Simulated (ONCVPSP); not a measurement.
# Run report: Rh, pseudopotential generation

System: rhodium (Rh, Z = 45), core [Kr], reference valence 4d8 5s1, valence charge 9.
Method: ONCV potential, PW91, fully relativistic, made with ONCVPSP 4.0.1.

## Input
```
# ATOM AND REFERENCE CONFIGURATION
# atsym  z   nc   nv     iexc    psfile
  Rh 45.00    8    2  -109134      upf
#
#   n    l    f
    1    0    2.00
    2    0    2.00
    2    1    6.00
    3    0    2.00
    3    1    6.00
    3    2   10.00
    4    0    2.00
    4    1    6.00
    4    2    8.00
    5    0    1.00
#
# PSEUDOPOTENTIAL AND OPTIMIZATION
# lmax
    2
#
#   l,   rc,      ep,       ncon, nbas, qcut
    0    2.05    0.00    5    9    2.80
    1    1.75    0.30    4    8    5.60
    2    1.70    0.00    4    8    7.40
#
# LOCAL POTENTIAL
# lloc, lpopt,  rc(5),   dvloc0
    4    5    1.45    4.00
#
# VANDERBILT-KLEINMAN-BYLANDER PROJECTORs
# l, nproj, debl
    0    2    0.90
    1    3    3.70
    2    2    2.10
#
# MODEL CORE CHARGE
# icmod, fcfact, rcfact
    3    3.50    1.05
#
# LOG DERIVATIVE ANALYSIS
# epsh1, epsh2, depsh
   -2.00    5.00    0.02
#
# OUTPUT GRID
# rlmax, drl
    6.00    0.01
#
# TEST CONFIGURATIONS
# ncnf
    4
# nvcnf
#   n    l    f
    2
    4    2    8.00
    5    0    0.00
#
    2
    4    2    7.00
    5    0    0.00
#
    2
    4    2    6.00
    5    0    0.00
#
    2
    4    2    9.00
    5    0    0.00
#
```

Run as:
```bash
oncvpspr.x < Rh.dat > Rh.out
```

## Output (extracts)
```
ONCVPSP  (Optimized Norm-Conservinng Vanderbilt PSeudopotential)
relativistic version 4.0.1

#   n    l    f        energy (Ha)
    1    0    2.00    -8.4631913D+02
    2    0    2.00    -1.2267010D+02
    2    1    6.00    -1.0826989D+02    -1.1358701D+02
    3    0    2.00    -2.1920406D+01
    3    1    6.00    -1.7450152D+01    -1.8364862D+01
    3    2   10.00    -1.0971768D+01    -1.1152162D+01
    4    0    2.00    -3.0324025D+00
    4    1    6.00    -1.8093400D+00    -1.9530143D+00
    4    2    8.00    -2.1470050D-01    -2.2912616D-01
    5    0    1.00    -1.6012799D-01

Reference configufation results
  iterations    30
  all-electron total energy (Ha)   -4.78580653D+03

Begin loop to  construct optimized pseudo wave functions
and semi-local pseudopoentials for all angular momenta

   Wellstate for l =  0  n =  6 kap= -1
     eigenvalue =   0.7399
     asymptotic potential =   1.2399
     half-point radius =  4.5412

Calculating optimized projector #   1

 for l=   0

    Fraction of norm inside rc  0.138910
    Optimizing pswf for qcut=   2.80 a_B^-1,  ecut=   3.92 Ha

optimize: ERROR ps0norm > uunorm, code will stop
```

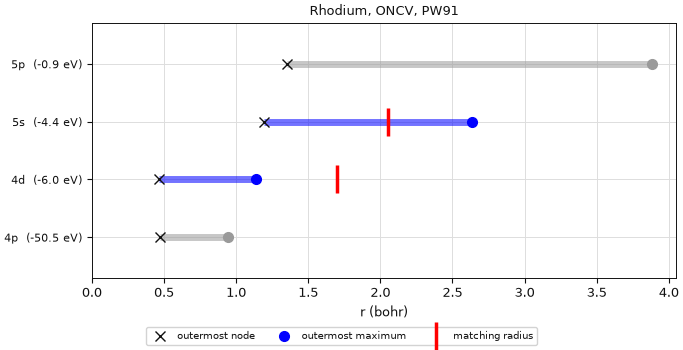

Outer shells of the all-electron reference atom: each bar runs from the outermost node (or the nucleus) to the outermost maximum of u(r); the tick is the radius chosen for the pseudo-wave. Shells without a tick have no pseudo-wave of their own. Levels, nodes and maxima are from ld1.x, scalar-relativistic.

- Radii against the shells: 4d: 1.70 bohr, outside the maximum; 5s: 2.05 bohr, between node and maximum.

## What the run reported

```
quantity                      value
 outcome        ended with an error
hardware  1 CPU thread, shared host
```

## Diagnosis

The generator stopped with the message “optimize: ERROR ps0norm > uunorm, code will stop”. In words: the continuity conditions at rc already need more norm inside rc than the all-electron wave has, so norm conservation cannot be met. It was at work on the s channel when it stopped.

Time and hardware: the ONCVPSP run behind this lasted 0.47 s of wall time on one thread (processor not recorded).
